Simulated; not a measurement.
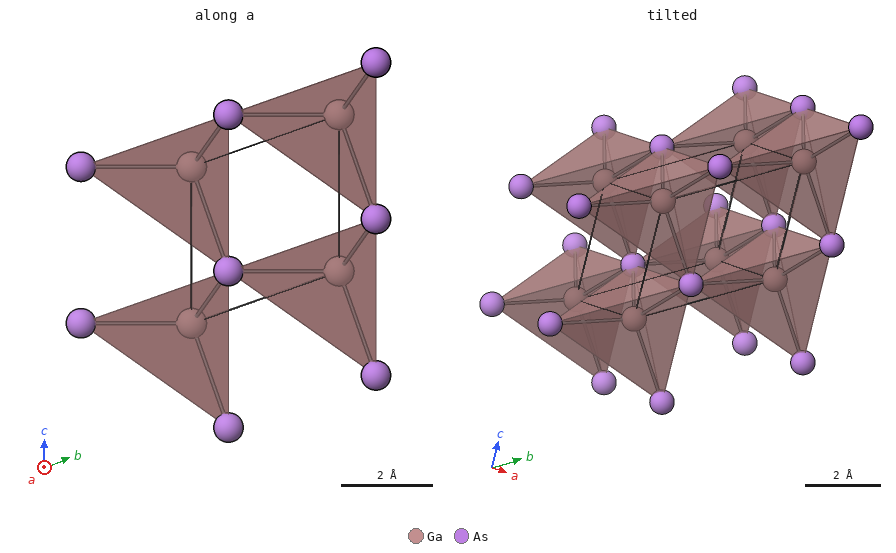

This polyhedral model is shown along the a axis and slightly off an axis. The outline marks the simulation cell. A few atoms beyond the faces are included.

The input file of the run:
```yaml
crystal:
  lattice:
    - [0.0, 2.8287539958, 2.8287539958]
    - [2.8287539958, 0.0, 2.8287539958]
    - [2.8287539958, 2.8287539958, 0.0]
  atoms:
    - { symbol: Ga, position: [0.0, 0.0, 0.0] }
    - { symbol: As, position: [0.25, 0.25, 0.25] }
kpoints:
  mp_grid: { grid: [6, 6, 6] }
hamiltonian:
  xc: pbesol
scf:
  occupations: { method: fixed }
phonons:
  method: dfpt
  dielectric: true
  qpoints: [[0, 0, 0]]
  rigid_motions: translations
```
Run as:
```sh
dft run input.yaml --threads 4 --pin off --max-ram 7372MiB --backend cpu --events-out ev --progress --plain --runs-dir out
```

Level of theory and settings: DFT, PBEsol, plane waves, PAW, an energy cutoff of 420 eV, Brillouin-zone sampling on a 6×6×6 mesh, no spin polarisation.

**Does it come out as a metal, or with a gap?**

A semiconductor at this level, with a gap of 0.42 eV, direct.

**What does the calculation give for ε∞?**

ε∞ averages 14.2.

The structure was taken from a structure type filled with these elements by a generator (whether the compound takes this form wasn't checked). Earlier steps of the study may have refined or changed the cell and positions. It was run through an electronic-structure code as a DFT input.

Cost: the PBEsol phonon run behind this needed 14 s of wall time on 4 threads of Arm Neoverse V1, with a peak memory of 0.54 GiB. The host was shared with other jobs. The program was a development build.
